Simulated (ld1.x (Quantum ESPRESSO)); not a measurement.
# Pseudopotential generation, with input and output: Cm

- system: curium (Cm, Z = 96), core [Xe] 4f14 5d10 6s2, reference valence 5f7 6p6 6d1 7s2 7p0, valence charge 16.
- method: PAW potential, Wu–Cohen, scalar-relativistic, made with ld1.x (Quantum ESPRESSO) 7.5

**Input file**
```
 &input
   title='Cm', zed=96., rel=1, dft='WC', iswitch=3,
   config='[Rn] 5f7 6d1 7s2 7p0',
   nld=4, rlderiv=4.10, eminld=-4.0, emaxld=5.0, deld=0.02
 /
 &inputp
   pseudotype=3, lpaw=.true., tm=.true., lloc=-1, rcloc=2.95,
   nlcc=.true., new_core_ps=.true., rcore=0.80,
   which_augfun='GAUSS', rmatch_augfun=1.20,
   file_pseudopw='Cm.UPF', file_wfcaegen='ae.wfc', file_wfcncgen='nc.wfc', file_beta='beta', file_chi='chi', file_wfcusgen='us.wfc'
 /
8
7S  1  0   2.00   0.00  1.95  2.55  0.0
7S  1  0   0.00   3.05  1.95  2.55  0.0
6P  2  1   6.00   0.00  2.20  2.45  0.0
7P  3  1   0.00   0.00  2.20  2.45  0.0
6D  3  2   1.00   0.00  3.15  3.80  0.0
6D  3  2   0.00   0.75  3.15  3.80  0.0
5F  4  3   7.00   0.00  1.15  1.50  0.0
5F  4  3   0.00   1.60  1.15  1.50  0.0
 &test
   configts(1)='5f7 6p6 6d1 7s2 7p0'
 /
```

Command:
```bash
ld1.x < Cm.in > Cm.out
```

**Log**
```
     Program LD1 v.7.5
     --------------------------- All-electron run ----------------------------

     Cm
     scalar relativistic calculation

     atomic number is 96.00
     dft =WC   lsd =0 sic =0 latt =0  beta=0.20 tr2=1.0E-14
     Exchange-correlation= WC
                           (   1   4  11   4   0   0   0)
     mesh =1295 r(mesh) = 100.54967 a.u. xmin = -7.00 dx = 0.01250
     1 Ry =  13.60569312 eV, c = 137.03599908

     n l     nl                  e(Ry)          e(Ha)          e(eV)
     1 0     1S 1( 2.00)     -9479.5600     -4739.7800   -128975.9847
     2 0     2S 1( 2.00)     -1802.0307      -901.0153    -24517.8767
     2 1     2P 1( 6.00)     -1471.8329      -735.9164    -20025.3066
     3 0     3S 1( 2.00)      -461.3858      -230.6929     -6277.4733
     3 1     3P 1( 6.00)      -370.7447      -185.3724     -5044.2387
     4 0     4S 1( 2.00)      -120.6805       -60.3403     -1641.9425
     4 1     4P 1( 6.00)       -91.1533       -45.5767     -1240.2041
     3 2     3D 1(10.00)      -297.6763      -148.8382     -4050.0930
     5 0     5S 1( 2.00)       -27.5142       -13.7571      -374.3499
     5 1     5P 1( 6.00)       -18.1875        -9.0937      -247.4535
     4 2     4D 1(10.00)       -63.3703       -31.6852      -862.1969
     6 0     6S 1( 2.00)        -4.1205        -2.0603       -56.0626
     5 2     5D 1(10.00)        -8.8923        -4.4462      -120.9861
     4 3     4F 1(14.00)       -34.5704       -17.2852      -470.3541
     6 1     6P 1( 6.00)        -1.9069        -0.9535       -25.9449
     5 3     5F 1( 7.00)        -0.4977        -0.2488        -6.7712
     6 2     6D 1( 1.00)        -0.1492        -0.0746        -2.0300
     7 0     7S 1( 2.00)        -0.3353        -0.1677        -4.5622
     7 1     7P 1( 0.00)        -0.0778        -0.0389        -1.0580

     final scf error:  5.1E-15 reached in  27 iterations

     Etot =  -62447.661077 Ry,  -31223.830538 Ha, -849643.712862 eV

     Ekin =   75022.975044 Ry,   37511.487522 Ha, 1020739.575624 eV
     Encl = -159518.813952 Ry,  -79759.406976 Ha,-2170364.029975 eV
     Eh   =   23064.530214 Ry,   11532.265107 Ha,  313808.920124 eV
     Exc  =   -1016.352384 Ry,    -508.176192 Ha,  -13828.178635 eV

     normalization and overlap integrals

     s(1S/1S) =  1.000000  <r> =   0.0128  <r2> =    0.0002  r(max) =   0.0075
     s(2S/2S) =  1.000000  <r> =   0.0536  <r2> =    0.0034  r(max) =   0.0450
     s(2P/2P) =  1.000000  <r> =   0.0506  <r2> =    0.0031  r(max) =   0.0392
     s(3S/3S) =  1.000000  <r> =   0.1385  <r2> =    0.0220  r(max) =   0.1285
     s(3P/3P) =  1.000000  <r> =   0.1439  <r2> =    0.0240  r(max) =   0.1318
     s(4S/4S) =  1.000000  <r> =   0.2986  <r2> =    0.1006  r(max) =   0.2860
     s(4P/4P) =  1.000000  <r> =   0.3238  <r2> =    0.1190  r(max) =   0.3082
     s(3D/3D) =  1.000000  <r> =   0.1312  <r2> =    0.0201  r(max) =   0.1079
     s(5S/5S) =  1.000000  <r> =   0.6126  <r2> =    0.4194  r(max) =   0.5831
     s(5P/5P) =  1.000000  <r> =   0.6922  <r2> =    0.5376  r(max) =   0.6526
     s(4D/4D) =  1.000000  <r> =   0.3351  <r2> =    0.1291  r(max) =   0.3082
     s(6S/6S) =  1.000000  <r> =   1.3430  <r2> =    2.0154  r(max) =   1.2345
     s(5D/5D) =  1.000000  <r> =   0.8043  <r2> =    0.7344  r(max) =   0.7303
     s(4F/4F) =  1.000000  <r> =   0.3275  <r2> =    0.1250  r(max) =   0.2653
     s(6P/6P) =  1.000000  <r> =   1.6827  <r2> =    3.1937  r(max) =   1.4891
     s(5F/5F) =  1.000000  <r> =   1.2316  <r2> =    1.8797  r(max) =   0.9145
     s(6D/6D) =  1.000000  <r> =   3.1780  <r2> =   12.3388  r(max) =   2.2494
     s(7S/7S) =  1.000000  <r> =   3.7951  <r2> =   16.3160  r(max) =   3.2322
     s(7P/7P) =  1.000000  <r> =   5.9447  <r2> =   41.0855  r(max) =   4.7028

     ------------------------ End of All-electron run ------------------------

     --------------------- Generating PAW atomic setup --------------------

      Generating local potential from pseudized AE potential:
      Matching radius rcloc =   2.9500

      Local pseudo, rcloc= 2.961 Estimated cut-off energy=     2.83 Ry

      Computing core charge for nlcc:

       r > 0.81 : true rho core
      Core charge pseudized with two Bessel functions
      Integrated core pseudo-charge :  31.98
      Wfc-us  7S rcutus= 2.549  Estimated cut-off energy=    18.18 Ry
      Wfc-us  7S rcutus= 2.549  Estimated cut-off energy=    10.38 Ry
      Wfc-us  6P rcutus= 2.425  Estimated cut-off energy=    14.39 Ry
      Wfc-us  7P rcutus= 2.425  Estimated cut-off energy=    25.63 Ry
      Wfc-us  6D rcutus= 3.802  Estimated cut-off energy=     8.01 Ry
      Wfc-us  6D rcutus= 3.802  Estimated cut-off energy=    14.78 Ry
      Wfc-us  5F rcutus= 1.508  Estimated cut-off energy=    69.65 Ry
      Wfc-us  5F rcutus= 1.508  Estimated cut-off energy=   356.52 Ry

     Required augmentation: GAUSS   radius:    1.200000
     Message from routine us2paw:
     GAUSS augmentation functions are ususally harder than BESSEL; use BESSEL instead unless you have discontinuity in local potential

     Estimated PAW energy =-1133.702490 Ryd

     The PAW screened D coefficients
     0.64413    -0.14693     0.00000     0.00000     0.00000     0.00000
     0.00000     0.00000
    -0.14693     0.31679     0.00000     0.00000     0.00000     0.00000
     0.00000     0.00000
     0.00000     0.00000    -0.71312    -0.06347     0.00000     0.00000
     0.00000     0.00000
     0.00000     0.00000    -0.06347    -0.06070     0.00000     0.00000
     0.00000     0.00000
     0.00000     0.00000     0.00000     0.00000    -0.12049     0.03621
     0.00000     0.00000
     0.00000     0.00000     0.00000     0.00000     0.03621    -0.49755
     0.00000     0.00000
     0.00000     0.00000     0.00000     0.00000     0.00000     0.00000
    -5.63149    -2.14739
     0.00000     0.00000     0.00000     0.00000     0.00000     0.00000
    -2.14739    -0.80542

     The PAW descreened D coefficients (US)
    -1.90783    -0.42920     0.00000     0.00000     0.00000     0.00000
     0.00000     0.00000
    -0.42920     0.11268     0.00000     0.00000     0.00000     0.00000
     0.00000     0.00000
     0.00000     0.00000    -1.26856    -0.66683     0.00000     0.00000
     0.00000     0.00000
     0.00000     0.00000    -0.66683    -0.35856     0.00000     0.00000
     0.00000     0.00000
     0.00000     0.00000     0.00000     0.00000     1.70770    -1.00774
     0.00000     0.00000
     0.00000     0.00000     0.00000     0.00000    -1.00774    -4.41446
     0.00000     0.00000
     0.00000     0.00000     0.00000     0.00000     0.00000     0.00000
    -4.12700    -0.82900
     0.00000     0.00000     0.00000     0.00000     0.00000     0.00000
    -0.82900     0.22144

     ------------------- End of pseudopotential generation -------------------

     --------------------------- All-electron run ----------------------------

     Cm
     scalar relativistic calculation

     atomic number is 96.00
     dft = SLA  PW   WCX  PBC   lsd =0 sic =0 latt =0  beta=0.20 tr2=1.0E-14
     Exchange-correlation=  SLA  PW   WCX  PBC
                           (   1   4  11   4   0   0   0)
     mesh =1295 r(mesh) = 100.54967 a.u. xmin = -7.00 dx = 0.01250
     1 Ry =  13.60569312 eV, c = 137.03599908

     n l     nl                  e(Ry)          e(Ha)          e(eV)
     1 0     1S 1( 2.00)     -9479.5600     -4739.7800   -128975.9847
     2 0     2S 1( 2.00)     -1802.0307      -901.0153    -24517.8767
     2 1     2P 1( 6.00)     -1471.8329      -735.9164    -20025.3066
     3 0     3S 1( 2.00)      -461.3858      -230.6929     -6277.4733
     3 1     3P 1( 6.00)      -370.7447      -185.3724     -5044.2387
     4 0     4S 1( 2.00)      -120.6805       -60.3403     -1641.9425
     4 1     4P 1( 6.00)       -91.1533       -45.5767     -1240.2041
     3 2     3D 1(10.00)      -297.6763      -148.8382     -4050.0930
     5 0     5S 1( 2.00)       -27.5142       -13.7571      -374.3499
     5 1     5P 1( 6.00)       -18.1875        -9.0937      -247.4535
     4 2     4D 1(10.00)       -63.3703       -31.6852      -862.1969
     6 0     6S 1( 2.00)        -4.1205        -2.0603       -56.0626
     5 2     5D 1(10.00)        -8.8923        -4.4462      -120.9861
     4 3     4F 1(14.00)       -34.5704       -17.2852      -470.3541
     6 1     6P 1( 6.00)        -1.9069        -0.9535       -25.9449
     5 3     5F 1( 7.00)        -0.4977        -0.2488        -6.7712
     6 2     6D 1( 1.00)        -0.1492        -0.0746        -2.0300
     7 0     7S 1( 2.00)        -0.3353        -0.1677        -4.5622
     7 1     7P 1( 0.00)        -0.0778        -0.0389        -1.0580

     final scf error:  5.1E-15 reached in  27 iterations

     Etot =  -62447.661077 Ry,  -31223.830538 Ha, -849643.712862 eV

     Ekin =   75022.975044 Ry,   37511.487522 Ha, 1020739.575624 eV
     Encl = -159518.813952 Ry,  -79759.406976 Ha,-2170364.029975 eV
     Eh   =   23064.530214 Ry,   11532.265107 Ha,  313808.920124 eV
     Exc  =   -1016.352384 Ry,    -508.176192 Ha,  -13828.178635 eV

     normalization and overlap integrals

     s(1S/1S) =  1.000000  <r> =   0.0128  <r2> =    0.0002  r(max) =   0.0075
     s(2S/2S) =  1.000000  <r> =   0.0536  <r2> =    0.0034  r(max) =   0.0450
     s(2P/2P) =  1.000000  <r> =   0.0506  <r2> =    0.0031  r(max) =   0.0392
     s(3S/3S) =  1.000000  <r> =   0.1385  <r2> =    0.0220  r(max) =   0.1285
     s(3P/3P) =  1.000000  <r> =   0.1439  <r2> =    0.0240  r(max) =   0.1318
     s(4S/4S) =  1.000000  <r> =   0.2986  <r2> =    0.1006  r(max) =   0.2860
     s(4P/4P) =  1.000000  <r> =   0.3238  <r2> =    0.1190  r(max) =   0.3082
     s(3D/3D) =  1.000000  <r> =   0.1312  <r2> =    0.0201  r(max) =   0.1079
     s(5S/5S) =  1.000000  <r> =   0.6126  <r2> =    0.4194  r(max) =   0.5831
     s(5P/5P) =  1.000000  <r> =   0.6922  <r2> =    0.5376  r(max) =   0.6526
     s(4D/4D) =  1.000000  <r> =   0.3351  <r2> =    0.1291  r(max) =   0.3082
     s(6S/6S) =  1.000000  <r> =   1.3430  <r2> =    2.0154  r(max) =   1.2345
     s(5D/5D) =  1.000000  <r> =   0.8043  <r2> =    0.7344  r(max) =   0.7303
     s(4F/4F) =  1.000000  <r> =   0.3275  <r2> =    0.1250  r(max) =   0.2653
     s(6P/6P) =  1.000000  <r> =   1.6827  <r2> =    3.1937  r(max) =   1.4891
     s(5F/5F) =  1.000000  <r> =   1.2316  <r2> =    1.8797  r(max) =   0.9145
     s(6D/6D) =  1.000000  <r> =   3.1780  <r2> =   12.3388  r(max) =   2.2494
     s(7S/7S) =  1.000000  <r> =   3.7951  <r2> =   16.3160  r(max) =   3.2322
     s(7P/7P) =  1.000000  <r> =   5.9447  <r2> =   41.0855  r(max) =   4.7028

     ------------------------ End of All-electron run ------------------------

     Computing logarithmic derivative in   4.12440

       Warning: n=1, l=0 expected 0 nodes, found 1
       Setting wfc to zero for this iteration
       (This warning will only be printed once per wavefunction)

       Zero norm: self consistency problem; state:  4 (l=  0, j=0.0)

       Warning: n=4, l=3 expected 0 nodes, found 1
       Setting wfc to zero for this iteration
       (This warning will only be printed once per wavefunction)

       Zero norm: self consistency problem; state:  1 (l=  3, j=0.0)

       Warning: n=2, l=1 expected 0 nodes, found 1
       Setting wfc to zero for this iteration
       (This warning will only be printed once per wavefunction)

       Warning: n=3, l=2 expected 0 nodes, found 2
       Setting wfc to zero for this iteration
       (This warning will only be printed once per wavefunction)

       Zero norm: self consistency problem; state:  3 (l=  2, j=0.0)
       Zero norm: self consistency problem; state:  4 (l=  0, j=0.0)

 %%%%%%%%%%%%%%%%%%%%%%%%%%%%%%%%%%%%%%%%%%%%%%%%%%%%%%%%%%%%%%%%%%%%%%%%%%%%%%
     Error in routine new_paw_hamiltonian (1):
     negative rho
 %%%%%%%%%%%%%%%%%%%%%%%%%%%%%%%%%%%%%%%%%%%%%%%%%%%%%%%%%%%%%%%%%%%%%%%%%%%%%%

     stopping ...
```

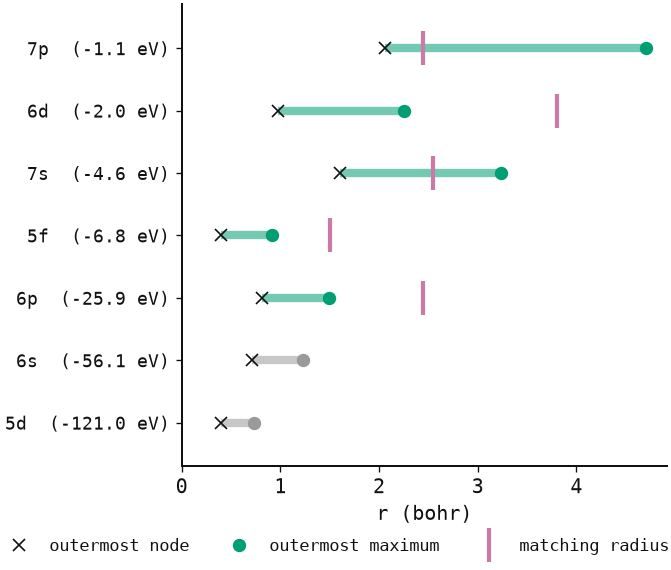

Figure 1. Outer shells of the all-electron reference atom: each bar runs from the outermost node (or the nucleus) to the outermost maximum of u(r); the tick is the radius chosen for the pseudo-wave. Shells without a tick have no pseudo-wave of their own. Levels, nodes and maxima are from ld1.x, scalar-relativistic.

- Radii against the shells: 6p: 2.45 bohr, outside the maximum; 5f: 1.50 bohr, outside the maximum; 7s: 2.55 bohr, between node and maximum; 6d: 3.80 bohr, outside the maximum; 7p: 2.45 bohr, between node and maximum.

**Outcome**

| quantity | value |
| --- | --- |
| outcome | ended with an error |
| hardware | 1 CPU thread, shared host |
| wall time | 0.75 s |

**Diagnosis**

The generator stopped with the message “new_paw_hamiltonian: negative rho”. In words: the spherical valence density built from the smooth waves and the augmentation charge turned negative at some radius.
